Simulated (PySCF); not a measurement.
C₆H₁₂N₂OSi (SMILES C=C1[SiH2]N(C)C[C@H]1C(N)=O)

The calculation's input:

```
{"job": {"kind": "nmr", "xc": "PBE0", "basis": "pcSseg-1"}, "charge": 0, "multiplicity": 1}
C      0.661408     2.728945     0.164977
C      0.196437     1.491651     0.102200
Si    -1.173292     0.814972    -0.991468
N     -1.013441    -0.752229    -0.288764
C     -1.922665    -1.847710    -0.477442
C     -0.325313    -0.746122     0.988994
C      0.719180     0.373167     0.972411
C      2.052515    -0.070032     0.368750
N      1.931259    -0.813287    -0.750296
O      3.121948     0.239250     0.844113
H      1.443138     3.015155     0.852125
H      0.283387     3.503371    -0.481261
H     -2.437157     1.536858    -0.786564
H     -0.893661     0.673789    -2.424226
H     -1.391798    -2.800746    -0.391007
H     -2.362255    -1.776996    -1.469329
H     -2.731954    -1.843040     0.262392
H     -1.033381    -0.579875     1.813958
H      0.145479    -1.723058     1.153154
H      0.933357     0.727211     1.983974
H      1.024300    -1.026151    -1.131101
H      2.762100    -1.105737    -1.236348
```

Command:

```sh
OMP_NUM_THREADS=1 python probes_run.py task.json out
```

Geometry: GFN2-xTB.

The calculation used PBE0/pcSseg-1, SCF density, gas phase, non-relativistic (PySCF).

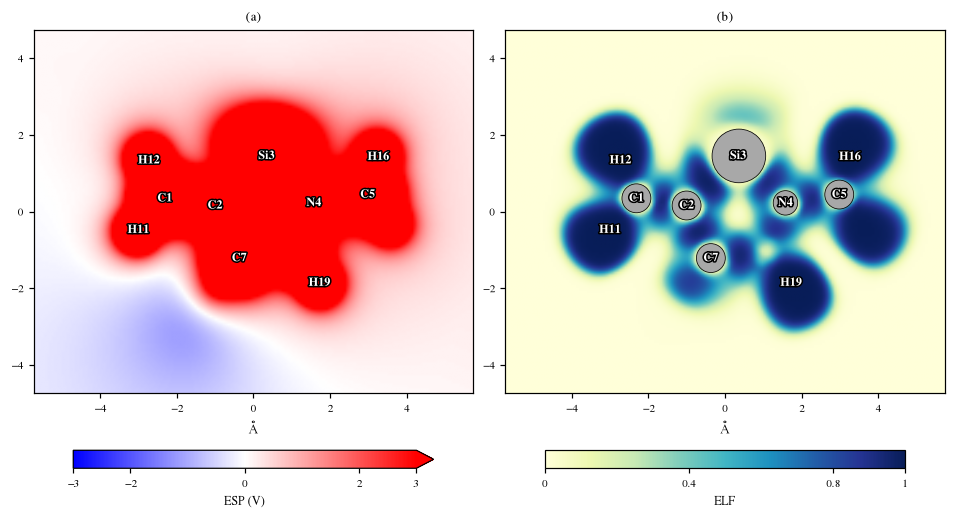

Figure 1. (a) electrostatic potential; (b) ELF on the plane of atoms C2, Si3 and N4. Grey discs cover the atomic cores in the ELF map.

### Read the bonding off the picture.

- Atoms in the plane: C, Si, N and H.
- C–C (1.32 Å): the ELF peaks at about 0.95 between the atoms (a short, multiple covalent bond).
- Si–N (1.72 Å): the ELF peaks at about 0.90 between the atoms, as expected for a shared but strongly polarised pair.
- C–Si (1.88 Å): the ELF peaks at about 0.95 between the atoms: a covalent bond.
- C–N (1.44 Å): the ELF peaks at about 0.95 between the atoms (localised, covalent bonding).
- In this plane, outside the dense part of the molecule, the potential is most negative (−1.1 V) near O10, which lies off the plane.

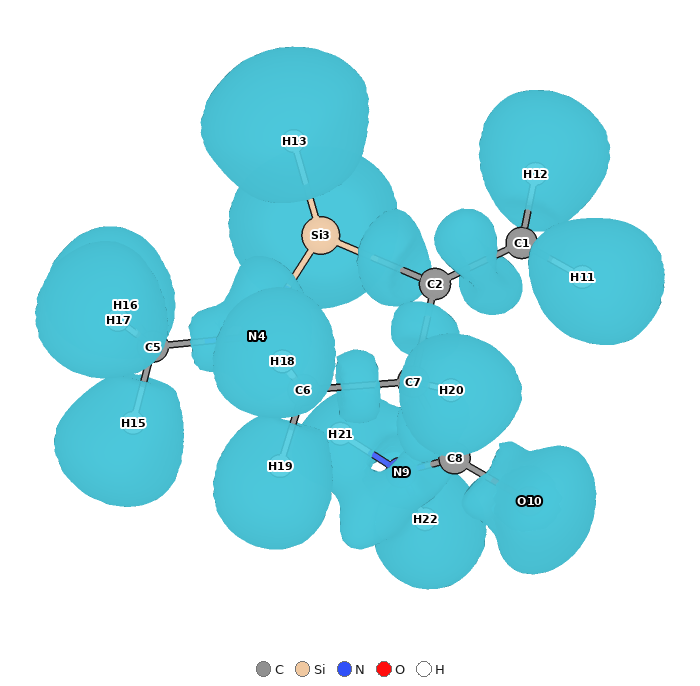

Figure 2. Isosurface of the ELF at 0.75 (cyan), seen across its widest extent. Core shells and regions of very low density are left out.

### What do the ELF domains correspond to?

At this value the surface marks out four regions between bonded C–C atoms (shared pairs), one region between bonded C–Si atoms (shared pairs), ten regions around hydrogen nuclei, one region on N in which the atom's valence shell and bonds are merged, one region on O in which the atom's valence shell and bonds are merged and one joined region spread over several atoms (H, N), in which their bonds and any lone pairs are merged.


C–O (1.21 Å): the ELF peaks at about 0.85 between the atoms; a multiple bond.

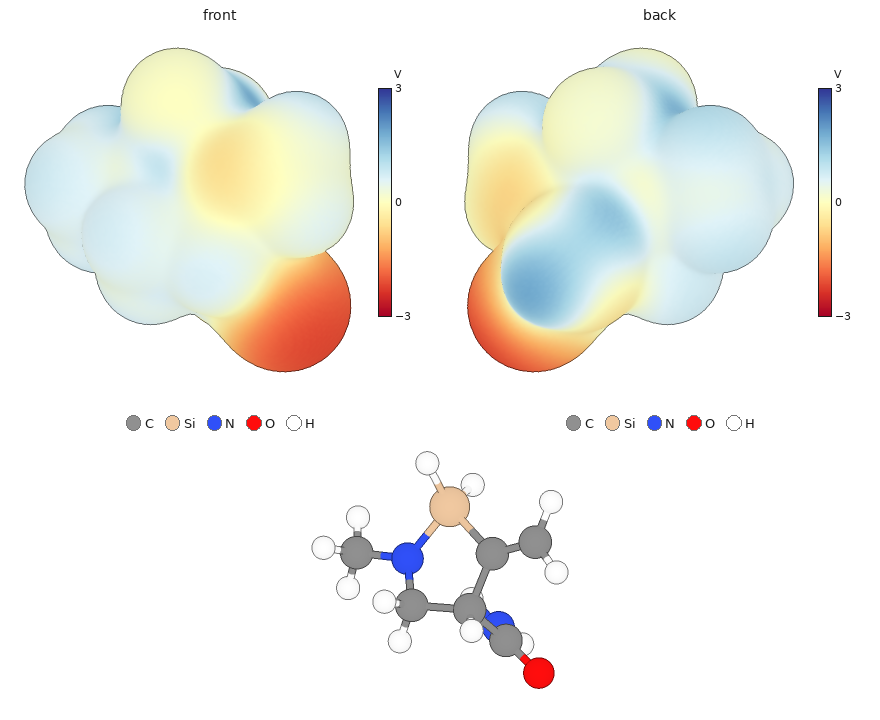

Figure 3. The molecular electrostatic potential painted on the density surface at 0.002 e/bohr³, seen from the front and from behind; red is negative and blue positive. The bare structure is drawn below in the same view.

### Describe the electrostatic potential map.

The most negative region (about −2.1 V) lies over O10, the most positive (about +1.7 V) over Si3 and H22. O10 is a likely acceptor of a hydrogen bond.

### How polar is the molecule by this calculation?

Its dipole moment is 3.97 D.

Time and hardware: the PBE0/pcSseg-1 NMR shielding run behind this (22 atoms in its input) took 1.8 min of wall time on one thread of Arm Neoverse N1, with a peak memory of 1.1 GiB. The host was shared, so the time is rough.
